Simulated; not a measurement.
# C4H8 (SMILES CC1CC1) at CASCI(8,8)/cc-pV(D+d)Z (sfX2C)

What is the energy difference between two shapes of C4H8 at CASCI(8,8)/cc-pV(D+d)Z (sfX2C)? 

The calculation is run with an electronic-structure code.

### Step 1. The structure to begin with

C4H8 has 12 atoms, charge 0, and is taken as a singlet. As SMILES, `CC1CC1`. The shape is that of a PBE0-D4/def2-TZVP optimisation.

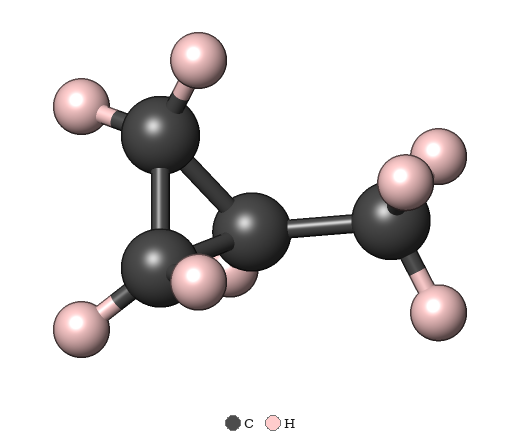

Viewed from a chosen angle; carbon dark grey, hydrogen pink.

### Step 2. Energy and forces at CASCI(8,8)/cc-pV(D+d)Z (sfX2C)

Contents of run.yaml:

```yaml
crystal:
  periodic: [false, false, false]
  atoms:
    - {symbol: C, position_ang: [-0.930100, 1.036200, -0.440400]}
    - {symbol: C, position_ang: [-0.402900, -0.134500, 0.337700]}
    - {symbol: C, position_ang: [1.045700, -0.195600, 0.710600]}
    - {symbol: C, position_ang: [0.495500, -1.131900, -0.325100]}
    - {symbol: H, position_ang: [-1.829400, 0.769600, -1.002800]}
    - {symbol: H, position_ang: [-1.181000, 1.872900, 0.217600]}
    - {symbol: H, position_ang: [-0.184100, 1.390700, -1.157200]}
    - {symbol: H, position_ang: [-1.092100, -0.541300, 1.071500]}
    - {symbol: H, position_ang: [1.317400, -0.603500, 1.676300]}
    - {symbol: H, position_ang: [1.683100, 0.612900, 0.371600]}
    - {symbol: H, position_ang: [0.763100, -0.952500, -1.360100]}
    - {symbol: H, position_ang: [0.391900, -2.178100, -0.065700]}
basis:
  gaussian: {orbitals: cc-pV_D+d_Z.json}
hamiltonian: {pseudopotentials: {relativity: scalar}}
correlation:
  active_space: {window: {electrons: 8, orbitals: 8}, fixed_orbitals: true}
scf: {omitted_lower_state_checks: [orbital_swaps]}
output: {forces: true, orbitals: {seedname: orbitals}}
```

The basis set cc-pV(D+d)Z is read from a file made from the Basis Set Exchange's data (not shown).

Command:

```bash
dft run run.yaml --threads 1 --pin off --max-ram 2610MiB --events-out events.jsonl --progress --plain --runs-dir runs
```

The program printed, shortened:

```text
Warning: RAYON_NUM_THREADS=1 ignored (pool sized by the plan → 1); use --threads N
Functional definition: HF
  name "HF"
[...]
868 factors; integrals over basis functions are off by at most 9.6e-4 eV
[...]
mean field -4249.41934922 eV, -156.1632807240 hartree, gradient 9.5e-6 eV, S^2 0.000000; 0 other end points of the search recorded, 0 dependent functions left out
reference -4249.41934922 eV, -156.1632807240 hartree; 16, 16 occupied and 80, 80 virtual orbitals, 868 factors
state -4249.43934103 eV, -156.1640154096 hartree
[...]
Total energy: -4249.43934103 eV, -156.1640154096 hartree
Relativity: scalar
Atom 0 at    -0.930100     1.036200    -0.440400 Å, force    -0.116017     0.239904    -0.158776 eV/Å
Atom 1 at    -0.402900    -0.134500     0.337700 Å, force     0.004602    -0.188025     0.168774 eV/Å
Atom 2 at     1.045700    -0.195600     0.710600 Å, force     0.075846     0.054049     0.069381 eV/Å
Atom 3 at     0.495500    -1.131900    -0.325100 Å, force    -0.004908    -0.077798    -0.086557 eV/Å
Atom 4 at    -1.829400     0.769600    -1.002800 Å, force     0.014531     0.000182     0.016816 eV/Å
Atom 5 at    -1.181000     1.872900     0.217600 Å, force     0.001714    -0.020084    -0.004925 eV/Å
Atom 6 at    -0.184100     1.390700    -1.157200 Å, force    -0.034876     0.012335     0.007226 eV/Å
Atom 7 at    -1.092100    -0.541300     1.071500 Å, force    -0.006154     0.023167    -0.017312 eV/Å
Atom 8 at     1.317400    -0.603500     1.676300 Å, force     0.009362     0.007922     0.005194 eV/Å
Atom 9 at     1.683100     0.612900     0.371600 Å, force     0.037198    -0.004110     0.021857 eV/Å
Atom 10 at     0.763100    -0.952500    -1.360100 Å, force     0.017993    -0.036963    -0.011856 eV/Å
Atom 11 at     0.391900    -2.178100    -0.065700 Å, force     0.000708    -0.010580    -0.009823 eV/Å
Dipole moment:    -0.028758     0.007203     0.008758 e Å
Checks for a lower state left out: orbital_swaps
```

Run time: 2.2 s. Hardware: 1 thread of Arm Neoverse V1, shared host; peak memory 0.17 GiB.

### Step 3. The distorted shape, same level

Contents of run.yaml:

```yaml
crystal:
  periodic: [false, false, false]
  atoms:
    - {symbol: C, position_ang: [-0.852163, 1.224645, -0.557835]}
    - {symbol: C, position_ang: [-0.333010, -0.198758, 0.269626]}
    - {symbol: C, position_ang: [1.121821, 0.014127, 0.890439]}
    - {symbol: C, position_ang: [0.393969, -1.025936, -0.346921]}
    - {symbol: H, position_ang: [-1.832030, 0.640867, -0.917778]}
    - {symbol: H, position_ang: [-1.335460, 1.947107, 0.199058]}
    - {symbol: H, position_ang: [-0.182800, 1.473147, -0.952552]}
    - {symbol: H, position_ang: [-1.023758, -0.589014, 1.033266]}
    - {symbol: H, position_ang: [1.374143, -0.565486, 1.836677]}
    - {symbol: H, position_ang: [1.738525, 0.535186, 0.446963]}
    - {symbol: H, position_ang: [0.731094, -0.771511, -1.479560]}
    - {symbol: H, position_ang: [0.422785, -2.222965, 0.060767]}
basis:
  gaussian: {orbitals: cc-pV_D+d_Z.json}
hamiltonian: {pseudopotentials: {relativity: scalar}}
correlation:
  active_space: {window: {electrons: 8, orbitals: 8}, fixed_orbitals: true}
scf: {omitted_lower_state_checks: [orbital_swaps]}
output: {forces: true, orbitals: {seedname: orbitals}}
```

The basis set cc-pV(D+d)Z is read from a file made from the Basis Set Exchange's data (not shown).

Command:

```bash
dft run run.yaml --threads 1 --pin off --max-ram 2610MiB --events-out events.jsonl --progress --plain --runs-dir runs
```

The program printed, shortened:

```text
Warning: RAYON_NUM_THREADS=1 ignored (pool sized by the plan → 1); use --threads N
[... 2 set-up lines as earlier in the session ...]
[...]
868 factors; integrals over basis functions are off by at most 1.5e-3 eV
[...]
mean field -4242.06377369 eV, -155.8929683091 hartree, gradient 1.2e-6 eV, S^2 0.000000; 0 other end points of the search recorded, 0 dependent functions left out
reference -4242.06377369 eV, -155.8929683091 hartree; 16, 16 occupied and 80, 80 virtual orbitals, 868 factors
state -4242.18870544 eV, -155.8975594661 hartree
[...]
Total energy: -4242.18870544 eV, -155.8975594661 hartree
Relativity: scalar
Atom 0 at    -0.852163     1.224645    -0.557835 Å, force   -22.220237   -11.756038    15.709780 eV/Å
Atom 1 at    -0.333010    -0.198758     0.269626 Å, force    -5.890197    11.705062     6.886486 eV/Å
Atom 2 at     1.121821     0.014127     0.890439 Å, force    -8.327975    -8.420730     4.070417 eV/Å
Atom 3 at     0.393969    -1.025936    -0.346921 Å, force     8.855006    -9.962957    -5.922076 eV/Å
Atom 4 at    -1.832030     0.640867    -0.917778 Å, force     2.446124     2.163481    -1.162578 eV/Å
Atom 5 at    -1.335460     1.947107     0.199058 Å, force     1.584606    -1.044478    -1.249676 eV/Å
Atom 6 at    -0.182800     1.473147    -0.952552 Å, force    18.119981     7.312033   -12.482684 eV/Å
Atom 7 at    -1.023758    -0.589014     1.033266 Å, force    -0.012598     0.630755    -0.591288 eV/Å
Atom 8 at     1.374143    -0.565486     1.836677 Å, force    -0.288810     0.958622    -1.881457 eV/Å
Atom 9 at     1.738525     0.535186     0.446963 Å, force     6.423917     5.843565    -4.444140 eV/Å
Atom 10 at     0.731094    -0.771511    -1.479560 Å, force    -0.587367    -1.194168     3.056139 eV/Å
Atom 11 at     0.422785    -2.222965     0.060767 Å, force    -0.102450     3.764851    -1.988924 eV/Å
Dipole moment:    -0.069890    -0.043274    -0.023534 e Å
Checks for a lower state left out: orbital_swaps
```

Run time: 2.4 s. Hardware: 1 thread of Arm Neoverse V1, shared host; peak memory 0.17 GiB.

### Step 4. Results

Level: CASCI(8,8)/cc-pV(D+d)Z (sfX2C).

| quantity | value |
| --- | --- |
| first shape: total energy | -156.16402 Eh |
| first shape: dipole moment (correlated density) | 0.15 D |
| first shape: largest force on an atom | 0.310 eV/Å |
| distorted shape: total energy | -155.89756 Eh |
| distorted shape: dipole moment (correlated density) | 0.41 D |
| distorted shape: largest force on an atom | 29.644 eV/Å |
| energy change with the atoms displaced | 7.251 eV |

**Reading.** With the atoms displaced the energy rises by 7.25 eV (700 kJ/mol). The first shape isn't relaxed at this level, so the change isn't measured from a minimum. The largest force (first shape) is 0.31 eV/Å: the shape isn't a stationary point for this species at this level.
